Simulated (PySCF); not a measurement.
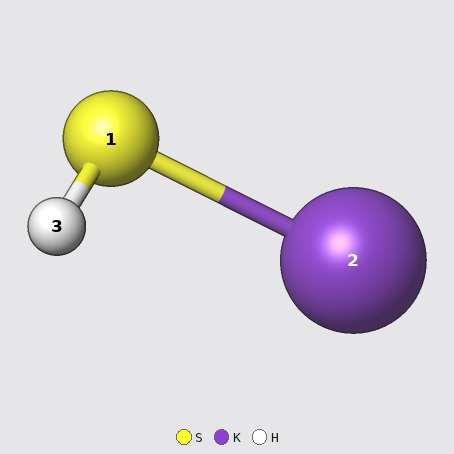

Numbered structure. Computed geometry: PBE0-D3(BJ)/def2-SVP optimisation. No frequency run is at hand to confirm it as a minimum.

Give these bond angles: K2–S1–H3.

```json
{"angle": "K2–S1–H3", "degrees": "100.2"}
```

The PBE0-D3(BJ)/def2-SVP geometry optimisation behind this (3 atoms in its input) took 14 s of wall time on one thread of Arm Neoverse N1, with a peak memory of 0.26 GiB. The host was shared, so the time is rough.
